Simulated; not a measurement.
# S on Hf(0001): change of the work function

Wanted: Δφ(θ) for S/Hf(0001), starting from the fcc site.

Program: an electronic-structure code. Level of theory: plane-wave DFT, PBE, built-in PAW. Results are calculated unless marked as measured.

## Step 1: The starting structure

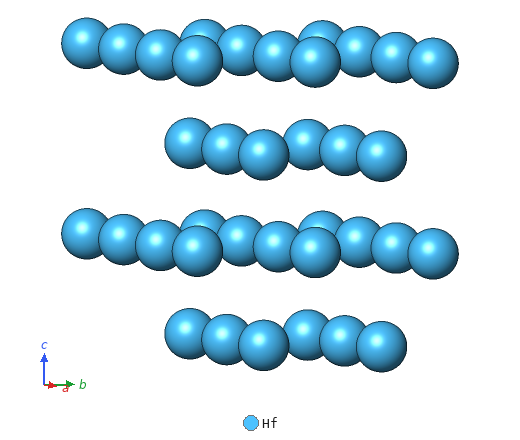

The starting structure, seen from the side, with the c axis up (hafnium blue). 3×2×1 cells are drawn. Some periodic images of atoms are drawn too.

The cell holds 4 atoms: 4 Hf. Cell: a = 3.200 Å, b = 3.200 Å, c = 25.594 Å, α = 90.0°, β = 90.0°, γ = 60.0°. Vacuum lies along c.

## Step 2: The clean slab

The bare slab comes first, as the zero from which every change is counted. The two lowest layers are held at bulk places and the upper ones relax. The dipole correction removes the false field that a one-sided slab makes across the periodic vacuum, so each face gets a flat vacuum level of its own.

Contents of input.yaml:

```yaml
crystal:
  lattice:
    - [3.2, 0.0, 0.0]
    - [1.6, 2.7712812921, 0.0]
    - [0.0, 0.0, 25.5936]
  atoms:
    - { symbol: Hf, position: [0.6666666667, 0.6666666667, 0.3516504126] }
    - { symbol: Hf, position: [0.0, 0.0, 0.4505501375] }
    - { symbol: Hf, position: [0.6666666667, 0.6666666667, 0.5494498625] }
    - { symbol: Hf, position: [0.0, 0.0, 0.6483495874] }
kpoints:
  mp_grid: { grid: [12, 12, 1] }
hamiltonian:
  xc: pbe
scf:
  occupations: { method: fermi_dirac, width: 0.1 }
  convergence: { dr2_threshold: 1.0e-08 }
efield:
  axis: 3
  dipole_correction: true
  ramp_position: 0.97
  ramp_width: 0.06
relax:
  f_tol: 0.02
  max_steps: 60
  constraints: [{ sites: [0, 1] }]
output:
  write_potential: true
  write_density: true
  volumetric_format: npy
```

Run with:

```bash
dft run input.yaml --threads 4 --pin off --max-ram 16384MiB --backend cpu --events-out ev --progress --plain --runs-dir out
```

Numbers of over 12 decimals in the logs are rounded to 6 here.

Output:

```text
Engine: dft, aarch64-unknown-linux-gnu
Pseudopotentials: kind: paw
Pseudopotential: Hf, paw, valence charge 26, recommended cutoff 420 eV (normal), Hf.paw
Functional definition: PBE
  parameter kappa = 0.804
  parameter beta = 0.066725
  exchange = pbe_x(kappa = kappa, mu = beta*pi^2/3)
  correlation = pbe_c(beta = beta)
Crystal: 4 atoms, lattice volume = 226.967 Å³
Basis set: ecut = 420 eV, 4501 PW (Γ), exchange–correlation on 48×48×360 points (8 copies of the dense FFT grid, shifted against one another)
Bands: 63, of which v1, the nominal top of the filled ones, is band 52 counted from 1 (51 counted from 0)
Symmetry: 6 space group operations
k-points: 19 of 144 (time reversal used)
Non-local potential: Hf, projectors of the file, l = 0: 3, l = 1: 2, l = 2: 2, l = 3: 3
PAW form: soft (Blöchl's): semilocal exchange-correlation on the pseudo side does not see the compensation charge
PAW one-centre angular grid: Hf, 590 points (default); XC on 64 Gauss nodes
Initial density: superposition of atomic densities (neutral atoms: chi_scale 0, normalization atom), corrected by the library's trained network
Initial wavefunctions: pseudopotential atomic-orbital guess
Functional: x = pbe(κ = 0.804, μ = 0.219515), c = pbe(β = 0.066725)
SCF iter   1: F=—  HF=-62883.574226 eV  |F-HF|=—  |Δ(HF+E_count)|=         —  Δρ=6.91e-3  dr2=2.48e0  ethr=1.77e-3  p=0.000 e·Å  D=2.71e-14 V/Å  ΔV_dip=-0.00 eV  dr2_dipole=5.24e-7  V_vac-E_F(+/−)=4.47/4.47 eV  ⟨swp⟩=5.7  Hψ=3956  notcnv=0
efield: sawtooth ramp at fractional position 0.9700 (set: `efield.ramp_position`, or a place that a band, a saddle search or an elastic batch's reference lends), width 0.0600; the density the first Hamiltonian is built on has a dipole p = 0.000 e·Å; the dipole correction subtracts the counter field D = 2.71e-14 V/Å, which shifts the + side's vacuum level by -0.00 eV against the − side's; the planar-averaged density in the ramp window peaks in size at 2.6e-5 e/Å³
preconditioner: auto → LDOS  [metal: Δε(μ)=0.011 eV  Ē_g=17.068 eV  σ=0.100 eV  W_gap=0.03  n_scr=60 (ndim 8)  ℏωp=24.1 eV  f_vac=0.553  D(μ)=6.26/eV (n_scr^D=18)  β→1.0]
SCF iter   2: F=—  HF=-62883.510512 eV  |F-HF|=—  |Δ(HF+E_count)|=   6.37e-2  Δρ=2.12e-3  dr2=5.30e-2  ethr=1.77e-3  p=-0.000 e·Å  D=-3.82e-6 V/Å  ΔV_dip=0.00 eV  dr2_dipole=6.74e-7  V_vac-E_F(+/−)=4.35/4.35 eV  ⟨swp⟩=2.1  Hψ=1531  notcnv=0  defer=7
SCF iter   3: F=—  HF=-62883.507732 eV  |F-HF|=—  |Δ(HF+E_count)|=   2.78e-3  Δρ=1.29e-3  dr2=1.82e-2  ethr=5.10e-5  p=0.000 e·Å  D=2.75e-6 V/Å  ΔV_dip=-0.00 eV  dr2_dipole=1.17e-7  V_vac-E_F(+/−)=4.38/4.38 eV  ⟨swp⟩=2.0  Hψ=2304  notcnv=0  defer=7
SCF iter   4: F=—  HF=-62883.506374 eV  |F-HF|=—  |Δ(HF+E_count)|=   1.36e-3  Δρ=3.13e-4  dr2=1.35e-3  ethr=1.75e-5  p=0.000 e·Å  D=1.63e-6 V/Å  ΔV_dip=-0.00 eV  dr2_dipole=2.59e-8  V_vac-E_F(+/−)=4.37/4.37 eV  ⟨swp⟩=1.8  Hψ=1505  notcnv=0  defer=7
SCF iter   5: F=—  HF=-62883.506585 eV  |F-HF|=—  |Δ(HF+E_count)|=   2.11e-4  Δρ=1.18e-4  dr2=3.29e-5  ethr=1.30e-6  p=0.000 e·Å  D=8.47e-7 V/Å  ΔV_dip=-0.00 eV  dr2_dipole=1.09e-8  V_vac-E_F(+/−)=4.36/4.36 eV  ⟨swp⟩=1.8  Hψ=1734  notcnv=0  defer=7
SCF iter   6: F=—  HF=-62883.506637 eV  |F-HF|=—  |Δ(HF+E_count)|=   5.19e-5  Δρ=4.63e-5  dr2=7.25e-6  ethr=3.16e-8  p=0.000 e·Å  D=5.79e-7 V/Å  ΔV_dip=-0.00 eV  dr2_dipole=1.52e-8  V_vac-E_F(+/−)=4.36/4.36 eV  ⟨swp⟩=2.2  Hψ=2138  notcnv=0  defer=7
SCF iter   7: F=—  HF=-62883.506507 eV  |F-HF|=—  |Δ(HF+E_count)|=   1.30e-4  Δρ=1.59e-5  dr2=7.02e-7  ethr=6.97e-9  p=0.000 e·Å  D=3.08e-7 V/Å  ΔV_dip=-0.00 eV  dr2_dipole=4.33e-9  V_vac-E_F(+/−)=4.36/4.36 eV  ⟨swp⟩=2.1  Hψ=2094  notcnv=0  defer=7
SCF iter   8: F=—  HF=-62883.506508 eV  |F-HF|=—  |Δ(HF+E_count)|=   1.20e-6  Δρ=6.71e-6  dr2=1.23e-7  ethr=6.75e-10  p=0.000 e·Å  D=2.18e-7 V/Å  ΔV_dip=-0.00 eV  dr2_dipole=8.53e-10  V_vac-E_F(+/−)=4.36/4.36 eV  ⟨swp⟩=2.1  Hψ=2101  notcnv=0  defer=7
SCF iter   9: F=—  HF=-62883.506508 eV  |F-HF|=—  |Δ(HF+E_count)|=   2.68e-7  Δρ=2.35e-6  dr2=1.92e-8  ethr=1.18e-10  p=0.000 e·Å  D=1.16e-7 V/Å  ΔV_dip=-0.00 eV  dr2_dipole=6.93e-14  V_vac-E_F(+/−)=4.36/4.36 eV  ⟨swp⟩=2.1  Hψ=2128  notcnv=0  defer=7
SCF iter  10: F=-62883.506508 eV  HF=-62883.506508 eV  |F-HF|=1.14e-8  |Δ(HF+E_count)|=   5.79e-8  Δρ=9.35e-7  dr2=3.60e-9  ethr=9.62e-12  p=0.000 e·Å  D=6.53e-8 V/Å  ΔV_dip=-0.00 eV  dr2_dipole=3.71e-14  V_vac-E_F(+/−)=4.36/4.36 eV  ⟨swp⟩=9.3  Hψ=8899  notcnv=0
SCF 1 converged in 10 iterations: F = -62883.506508 eV  dr2 = 3.60e-9
  greatest PAW one-centre occupation: 0.999 electrons in one spin orbital (limit 2), on the Hf atom at site 0 (counted from 0), in its partial waves of l = 0
relax step   1: F+E_penalty+E_count = -62883.50650814 eV  Δ(F+E_penalty+E_count) = +0.000e0 eV  max|allowed force component| = 8.192e-1 eV/Å  Δτ_max = 0.0000 Å  (10 SCF iters, accepted)
Initial density: handed on by an earlier stage of this run
Initial wavefunctions: those handed on with the density
SCF iter   1: F=—  HF=-62883.670937 eV  |F-HF|=—  |Δ(HF+E_count)|=         —  Δρ=9.48e-3  dr2=3.84e0  ethr=3.10e-3  p=0.000 e·Å  D=6.60e-8 V/Å  ΔV_dip=-0.00 eV  dr2_dipole=9.17e-1  V_vac-E_F(+/−)=4.38/4.38 eV  ⟨swp⟩=4.2  Hψ=2490  notcnv=0  defer=4
efield: sawtooth ramp at fractional position 0.9700 (set: `efield.ramp_position`, or a place that a band, a saddle search or an elastic batch's reference lends), width 0.0600; the density the first Hamiltonian is built on has a dipole p = 0.000 e·Å; the dipole correction subtracts the counter field D = 6.60e-8 V/Å, which shifts the + side's vacuum level by -0.00 eV against the − side's; the planar-averaged density in the ramp window peaks in size at 1.4e-7 e/Å³
preconditioner: auto → LDOS  [metal: Δε(μ)=0.008 eV  Ē_g=17.092 eV  σ=0.100 eV  W_gap=0.02  n_scr=60 (ndim 8)  ℏωp=24.1 eV  f_vac=0.557  D(μ)=5.33/eV (n_scr^D=16)  β→1.0]
SCF iter   2: F=—  HF=-62883.538296 eV  |F-HF|=—  |Δ(HF+E_count)|=   1.33e-1  Δρ=5.98e-3  dr2=4.50e-1  ethr=3.10e-3  p=0.009 e·Å  D=7.20e-3 V/Å  ΔV_dip=-0.18 eV  dr2_dipole=3.63e-2  V_vac-E_F(+/−)=4.18/4.36 eV  ⟨swp⟩=2.5  Hψ=1712  notcnv=0  defer=10
SCF iter   3: F=—  HF=-62883.508561 eV  |F-HF|=—  |Δ(HF+E_count)|=   2.97e-2  Δρ=2.78e-3  dr2=4.73e-2  ethr=4.33e-4  p=0.006 e·Å  D=4.46e-3 V/Å  ΔV_dip=-0.11 eV  dr2_dipole=3.42e-5  V_vac-E_F(+/−)=4.27/4.38 eV  ⟨swp⟩=3.0  Hψ=2355  notcnv=0  defer=10
[...]
SCF iter   7: F=—  HF=-62883.565817 eV  |F-HF|=—  |Δ(HF+E_count)|=   2.18e-6  Δρ=1.74e-5  dr2=7.22e-7  ethr=1.52e-8  p=0.002 e·Å  D=1.44e-3 V/Å  ΔV_dip=-0.04 eV  dr2_dipole=8.37e-8  V_vac-E_F(+/−)=4.34/4.38 eV  ⟨swp⟩=2.1  Hψ=2209  notcnv=0  defer=8
SCF iter   8: F=—  HF=-62883.565680 eV  |F-HF|=—  |Δ(HF+E_count)|=   1.37e-4  Δρ=6.75e-6  dr2=4.18e-7  ethr=6.94e-10  p=0.002 e·Å  D=1.36e-3 V/Å  ΔV_dip=-0.03 eV  dr2_dipole=1.31e-7  V_vac-E_F(+/−)=4.34/4.38 eV  ⟨swp⟩=2.2  Hψ=2159  notcnv=0  defer=8
SCF iter   9: F=—  HF=-62883.565680 eV  |F-HF|=—  |Δ(HF+E_count)|=   1.20e-7  Δρ=2.37e-6  dr2=6.97e-8  ethr=4.02e-10  p=0.002 e·Å  D=1.34e-3 V/Å  ΔV_dip=-0.03 eV  dr2_dipole=2.16e-8  V_vac-E_F(+/−)=4.34/4.38 eV  ⟨swp⟩=2.3  Hψ=1598  notcnv=0  defer=8
SCF iter  10: F=—  HF=-62883.565680 eV  |F-HF|=—  |Δ(HF+E_count)|=   2.58e-8  Δρ=9.36e-7  dr2=2.09e-8  ethr=6.70e-11  p=0.002 e·Å  D=1.33e-3 V/Å  ΔV_dip=-0.03 eV  dr2_dipole=7.64e-9  V_vac-E_F(+/−)=4.34/4.38 eV  ⟨swp⟩=2.1  Hψ=1661  notcnv=0  defer=8
SCF iter  11: F=-62883.565680 eV  HF=-62883.565680 eV  |F-HF|=6.62e-10  |Δ(HF+E_count)|=   3.39e-9  Δρ=3.51e-7  dr2=1.45e-9  ethr=9.62e-12  p=0.002 e·Å  D=1.32e-3 V/Å  ΔV_dip=-0.03 eV  dr2_dipole=2.40e-10  V_vac-E_F(+/−)=4.34/4.38 eV  ⟨swp⟩=9.8  Hψ=9095  notcnv=0
SCF 3 converged in 11 iterations: F = -62883.565680 eV  dr2 = 1.45e-9
relax step   3: F+E_penalty+E_count = -62883.56567999 eV  Δ(F+E_penalty+E_count) = -5.917e-2 eV  max|allowed force component| = 1.717e-1 eV/Å  Δτ_max = 0.0893 Å  (11 SCF iters, accepted)
[...]
relax step   4: F+E_penalty+E_count = -62883.56763627 eV  Δ(F+E_penalty+E_count) = -1.956e-3 eV  max|allowed force component| = 4.706e-2 eV/Å  Δτ_max = 0.0184 Å  (8 SCF iters, accepted)
SCF iter   1: F=—  HF=-62883.568121 eV  |F-HF|=—  |Δ(HF+E_count)|=         —  Δρ=3.45e-4  dr2=2.61e-3  ethr=5.67e-5  p=0.003 e·Å  D=2.04e-3 V/Å  ΔV_dip=-0.05 eV  dr2_dipole=3.65e-5  V_vac-E_F(+/−)=4.33/4.38 eV  ⟨swp⟩=2.0  Hψ=1658  notcnv=0  defer=9
efield: sawtooth ramp at fractional position 0.9700 (set: `efield.ramp_position`, or a place that a band, a saddle search or an elastic batch's reference lends), width 0.0600; the density the first Hamiltonian is built on has a dipole p = 0.003 e·Å; the dipole correction subtracts the counter field D = 2.04e-3 V/Å, which shifts the + side's vacuum level by -0.05 eV against the − side's; the planar-averaged density in the ramp window peaks in size at 1.6e-7 e/Å³
preconditioner: auto → LDOS  [metal: Δε(μ)=0.009 eV  Ē_g=17.042 eV  σ=0.100 eV  W_gap=0.02  n_scr=60 (ndim 8)  ℏωp=24.1 eV  f_vac=0.554  D(μ)=6.18/eV (n_scr^D=18)  β→1.0]
SCF iter   2: F=—  HF=-62883.567979 eV  |F-HF|=—  |Δ(HF+E_count)|=   1.42e-4  Δρ=1.79e-4  dr2=3.66e-4  ethr=2.51e-6  p=0.002 e·Å  D=1.74e-3 V/Å  ΔV_dip=-0.04 eV  dr2_dipole=1.22e-5  V_vac-E_F(+/−)=4.34/4.38 eV  ⟨swp⟩=2.0  Hψ=1515  notcnv=0  defer=9
SCF iter   3: F=—  HF=-62883.567967 eV  |F-HF|=—  |Δ(HF+E_count)|=   1.25e-5  Δρ=8.58e-5  dr2=3.95e-5  ethr=3.52e-7  p=0.002 e·Å  D=1.86e-3 V/Å  ΔV_dip=-0.05 eV  dr2_dipole=3.65e-8  V_vac-E_F(+/−)=4.33/4.38 eV  ⟨swp⟩=2.0  Hψ=2093  notcnv=0  defer=9
SCF iter   4: F=—  HF=-62883.567971 eV  |F-HF|=—  |Δ(HF+E_count)|=   4.31e-6  Δρ=2.41e-5  dr2=7.73e-6  ethr=3.79e-8  p=0.002 e·Å  D=1.84e-3 V/Å  ΔV_dip=-0.05 eV  dr2_dipole=2.66e-6  V_vac-E_F(+/−)=4.33/4.38 eV  ⟨swp⟩=2.0  Hψ=2095  notcnv=0  defer=9
SCF iter   5: F=—  HF=-62883.567835 eV  |F-HF|=—  |Δ(HF+E_count)|=   1.36e-4  Δρ=9.27e-6  dr2=2.80e-7  ethr=7.43e-9  p=0.002 e·Å  D=1.84e-3 V/Å  ΔV_dip=-0.05 eV  dr2_dipole=1.37e-9  V_vac-E_F(+/−)=4.33/4.38 eV  ⟨swp⟩=2.0  Hψ=1657  notcnv=0  defer=9
SCF iter   6: F=—  HF=-62883.567835 eV  |F-HF|=—  |Δ(HF+E_count)|=   7.87e-8  Δρ=3.23e-6  dr2=5.28e-8  ethr=2.69e-10  p=0.002 e·Å  D=1.85e-3 V/Å  ΔV_dip=-0.05 eV  dr2_dipole=4.35e-9  V_vac-E_F(+/−)=4.33/4.38 eV  ⟨swp⟩=2.0  Hψ=2116  notcnv=0  defer=9
SCF iter   7: F=—  HF=-62883.567835 eV  |F-HF|=—  |Δ(HF+E_count)|=   3.57e-8  Δρ=1.30e-6  dr2=1.03e-8  ethr=9.62e-12  p=0.002 e·Å  D=1.86e-3 V/Å  ΔV_dip=-0.05 eV  dr2_dipole=3.94e-10  V_vac-E_F(+/−)=4.33/4.38 eV  ⟨swp⟩=10.3  Hψ=9635  notcnv=0
SCF iter   8: F=-62883.567835 eV  HF=-62883.567835 eV  |F-HF|=5.09e-11  |Δ(HF+E_count)|=   6.89e-9  Δρ=5.25e-7  dr2=1.69e-9  ethr=9.62e-12  p=0.002 e·Å  D=1.86e-3 V/Å  ΔV_dip=-0.05 eV  dr2_dipole=5.32e-10  V_vac-E_F(+/−)=4.33/4.38 eV  ⟨swp⟩=9.7  Hψ=8498  notcnv=0
SCF 5 converged in 8 iterations: F = -62883.567835 eV  dr2 = 1.69e-9
relax step   5: F+E_penalty+E_count = -62883.56783470 eV  Δ(F+E_penalty+E_count) = -1.984e-4 eV  max|allowed force component| = 1.704e-3 eV/Å  Δτ_max = 0.0094 Å  (8 SCF iters, accepted)
NSCF: frozen V_eff on 19 k-points
the band table was solved once a step of the walk had ended and its energy, with any forces and stress, was formed, with the checks that follow a solve (5245 applications of the Hamiltonian). They found nothing against the state; the energy, forces and stress were not computed again (output.eigenvalues in the input reference)
WARN: The output density's exchange-correlation potential varies sharply where the density is thin. Do not read a vacuum level from v_tot or v_xc, or from such a field of the output density. On a cell that repeats whose density bears no net charge and no dipole along the vacuum's axis use v_es (v_loc + v_h of the components); under efield.dipole_correction with no amplitude use v_es + v_field, which holds any externa [...]
SCF converged after 8 iterations
Free energy (F): -62883.567835 eV
Harris-Foulkes:  -62883.567835 eV  (|F-HF|=5.09e-11)
Internal energy: -62883.372085 eV  (E = F + TS)
E sigma→0 (E₀):  -62883.469960 eV
Entropy (-TS):   -0.195750 eV (-48.937 meV/atom)
Fermi energy:    5.322127 eV
Dipole field:    D = 0.001891 V/Å  (p = 0.002372 e·Å, saw-weighted, corrected)
Work function:   Φ+ = 4.3323 eV   Φ− = 4.3807 eV
Levels:          The Fermi level and band energies are counted from a zero that moves with the ramp; work functions are not
--- Per-component energies (eV) ---
  E_band       = -1375.554868
  E_kinetic    = 1692.852933
  E_local      = -198039.683772  (includes V_loc(G=0)·N_el)
  E_nonlocal   = -4977.793772
  E_hartree    = 97660.541322
  E_xc         = -1197.750381
  E_vxc        = -1061.044369  (∫ρ·V_xc dr)
  E_paw        = -27710.418735  (= ΣΔE_a)
  E_vpaw       = 5689.037659  (= ΣTr[D̂ρ^β])
  E_aug_tail   = -0.000005  (compensation charges beyond the density's cutoff)
  E_efield     = 0.000002  (sawtooth field / dipole correction)
  E_vefield    = -0.003193  (∫n·V_field dr)
  E_ewald      = 69688.880323
  E_smearing   = -0.195750  (= −TS)
  E_closure    = -0.000000  (closes the sum)
  Σ components = -62883.567835   (vs F -62883.567835, Δ=0.00e0)
--- Forces (eV/Å), atoms counted from 1 ---
  atom   1  Hf    -0.00000000     0.00000000     0.66028476
  atom   2  Hf     0.00000000    -0.00000000    -0.65727949
  atom   3  Hf    -0.00000000     0.00000000    -0.00130238
  atom   4  Hf     0.00000000    -0.00000000    -0.00170409
  max |Σ_I F_I| component: 1.19e-6 eV/Å
--- Band table (eV; the first three rows and the last of 19) ---
  k-point 0: bands = [... 48 lower, 5.0697, 5.3423, 5.7534, 6.0479, 6.3967, 6.3967, 6.4979, 6.4979, ... 7 higher]
  k-point 1: bands = [... 48 lower, 4.9871, 5.2870, 5.5948, 5.9285, 6.2135, 6.2357, 6.5548, 6.5574, ... 7 higher]
  k-point 2: bands = [... 48 lower, 4.6880, 4.9972, 5.1933, 5.5914, 5.7265, 5.9912, 6.3752, 6.6642, ... 7 higher]
  k-point 18: bands = [... 48 lower, 4.0352, 4.2042, 4.2896, 5.2805, 5.3081, 5.4817, 5.5196, 5.7372, ... 7 higher]
--- Relaxed structure (5 steps of the walk, 4 accepted, 0 SCFs on fresh bases) ---
  F+E_penalty+E_count = -62883.56783470 eV   max|allowed force component| = 1.704e-3 eV/Å
  atoms:
    - { symbol: Hf, position: [0.666667, 0.666667, 0.3516504126] }
    - { symbol: Hf, position: [0.0, 0.0, 0.4505501375] }
    - { symbol: Hf, position: [0.666667, 0.666667, 0.553686] }
    - { symbol: Hf, position: [0, 0, 0.646654] }
```

Wall time 38 s (4 threads of Arm Neoverse V1, shared host); peak memory 0.71 GiB.

Relaxation path:

```
step  energy less that of the first step (eV)  largest force component (eV/Å)
   1                                   0.0000                          0.8192
   2                                   0.0064                          1.1135
   3                                  -0.0592                          0.1717
   4                                  -0.0611                          0.0471
   5                                  -0.0613                          0.0017
```

Relaxation step 2 was tried and not accepted.

The run keeps the 6 symmetry operations that it works with, so distortions that break them were not tested.

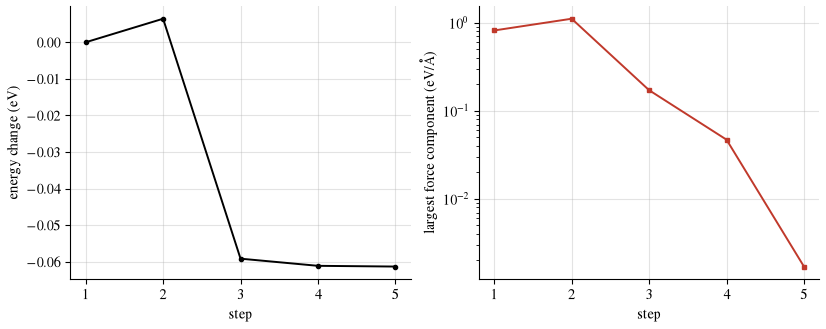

Energy and largest force along the relaxation.

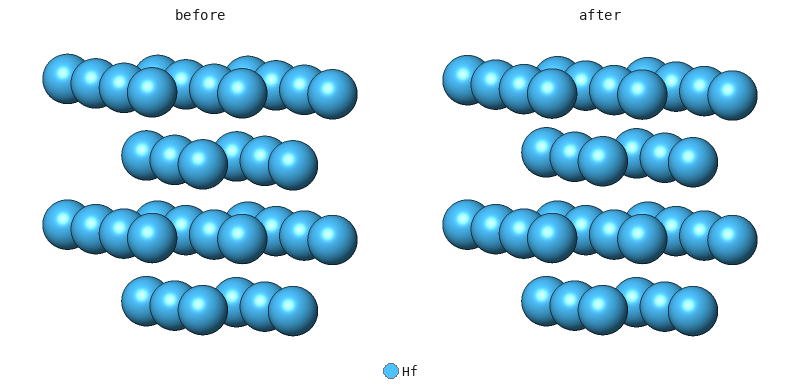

The structure before and after the relaxation, drawn at the same scale.

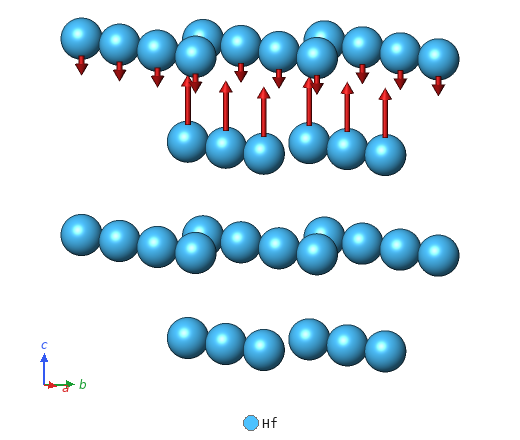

Displacements in the relaxation, exaggerated; the longest in the cell stands for 0.11 Å. 3×2×1 cells are drawn. Some periodic images of atoms are drawn too.

The atoms that moved most (Å):

```
atom     dx     dy      dz  length
 Hf3  0.000  0.000   0.108   0.108
 Hf4  0.000  0.000  -0.043   0.043
```

Numbers from this step:

```yaml
energy_at_zero_smearing: -62883.4700 eV
work_function_upper_face: 4.332 eV
work_function_lower_face: 4.381 eV
dipole_along_the_normal: 0.002372 e·Å
step_between_the_vacuum_levels: -0.04841 eV
```

Running mean over 2.5312 Å of the planar mean; the ramp of the sawtooth is left out. Electron's electrostatic potential energy less the Fermi level against z:

```
z (Å)  electron's electrostatic potential energy less the Fermi level (eV)
    3                                                                 4.38
    4                                                                 4.38
    5                                                                 4.35
    6                                                                 4.13
    7                                                                 2.31
    8                                                                -4.04
    9                                                                -7.41
   10                                                                -7.30
   11                                                                -7.26
   12                                                                -7.07
   13                                                                -6.68
   14                                                                -7.23
   15                                                                -8.07
   16                                                                -7.96
   17                                                                -6.75
   18                                                               -0.937
   19                                                                 3.51
   20                                                                 4.24
   21                                                                 4.32
   22                                                                 4.33
```

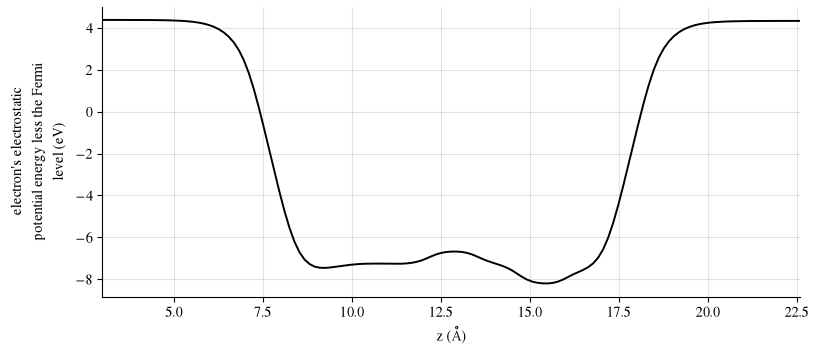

Electron's electrostatic potential energy less the Fermi level against z.

The relaxation took 5 steps and lowered the energy by 0.061 eV; the largest force on the free atoms ends at 0.0017 eV/Å.

The work function of the upper face is 4.33 eV.

(Continued in part 2 of 4.)

[Logs are printed without paths, hosts, clocks, repeated set-up lines and the standing remarks that a program may print on its own settings, such as how far it seeks lower states.]

[Hosts, paths, dates, database ids (printed as entryN), source tags and the programs' standing remarks are cut or masked in the printed files.]

[Maps of the electrostatic potential energy from the program leave out the sawtooth potential of an applied field or a dipole correction, so their vacuum need not be flat; planar profiles and work functions include it.]
